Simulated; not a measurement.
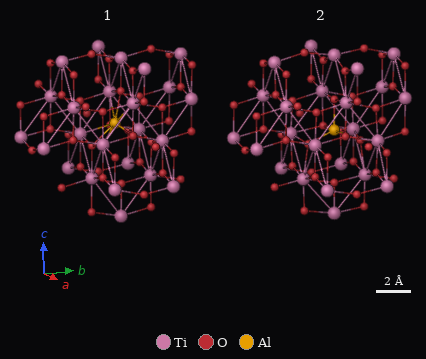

Two geometries of a defect cell of composition Ti₃₆O₇₂Al, drawn at one scale. One is the start of a relaxation, the other its converged end. Style: ball-and-stick. Shown: the atoms within 5.8 Å of the atom that moves most (axes of the cell of the calculation (origin shifted)), slightly off an axis.

Computed with DFT, PBEsol, PAW, plane waves. Settings: plane-wave cutoff 420 eV; k-point mesh 1 × 1 × 1; mesh shifted by (0.25, 0.25, 0.25); collinear spin; atoms relaxed in a fixed cell; force threshold 0.03 eV/Å; at most 80 steps.

### Which geometry has the lower energy?

Structure 2 is the relaxed one. The atoms of the start lie slightly off their symmetric places, so part of the fall in energy undoes that. Over 7 geometry steps the energy falls by 6.231 eV per cell of the calculation. The largest force component goes from 4.6 to 0.018 eV/Å. The Al atom moves most: 0.59 Å along [0 2 −3]. By element the largest moves are Al 0.59 Å, O 0.51 Å, Ti 0.18 Å. The lattice vectors keep their values. Some distances before and after: Al–O 2.653 → 1.812 Å, O–Ti 2.000 → 2.677 Å, Al–Ti 2.447 → 2.810 Å, Al–Ti 2.483 → 2.812 Å. New bonds form, among them: Al–O (2.65 → 1.81 Å). Bonds break, among them: O–Ti (2.00 → 2.68 Å). Among the angles between lasting bonds that change: O–Al–O 142.3° → 175.8°, O–Al–O 141.5° → 113.8°, Ti–O–Al 75.2° → 91.7°. The run took 12 s on 1 × NVIDIA GB200 with 8 threads of Arm Neoverse-V2, peak memory 2.1 GiB.
